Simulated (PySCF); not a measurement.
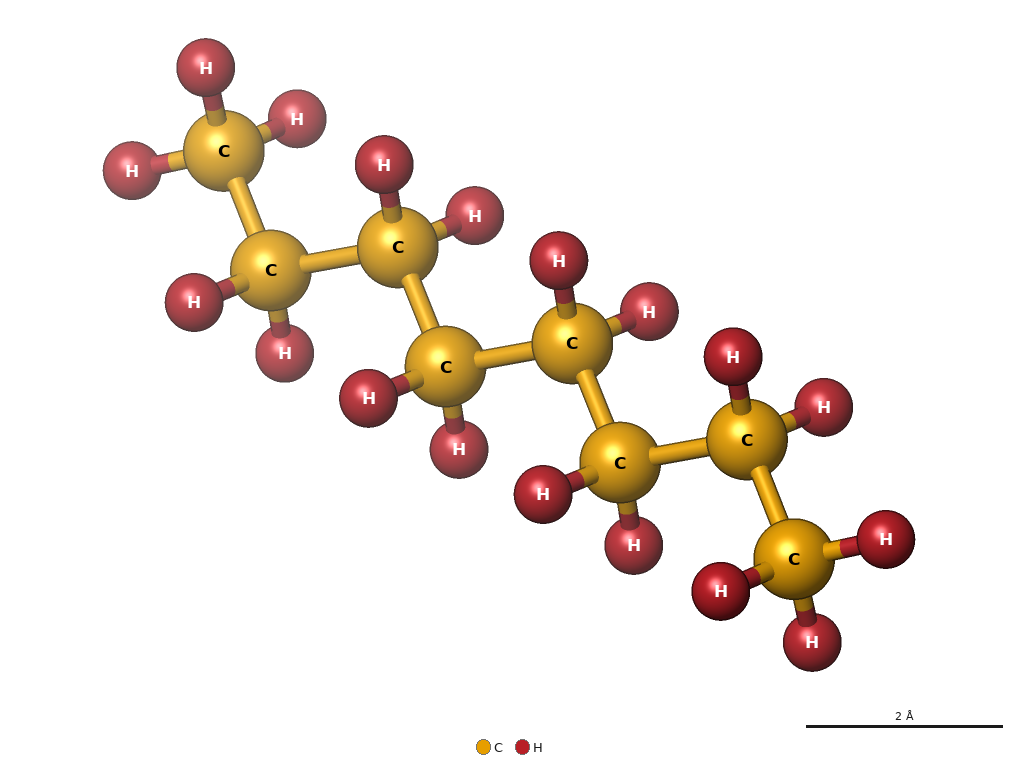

Distant atoms are faded towards the background colour. The computed structure is the end point of a PBE0-D3(BJ)/def2-SVP optimisation. No frequency run is at hand to confirm it as a minimum. Masses are those of the most abundant isotopes; constants are for the rigid equilibrium geometry.

### Classify the rotor and give the rotational constants (MHz).

An asymmetric top (C2h): A = 10766, B = 491, C = 481 MHz. Ray's parameter κ is −1.00, close to the prolate limit.

Cost: the PBE0-D3(BJ)/def2-SVP geometry optimisation behind this (26 atoms in its input) took 82 s on one thread (processor not recorded).
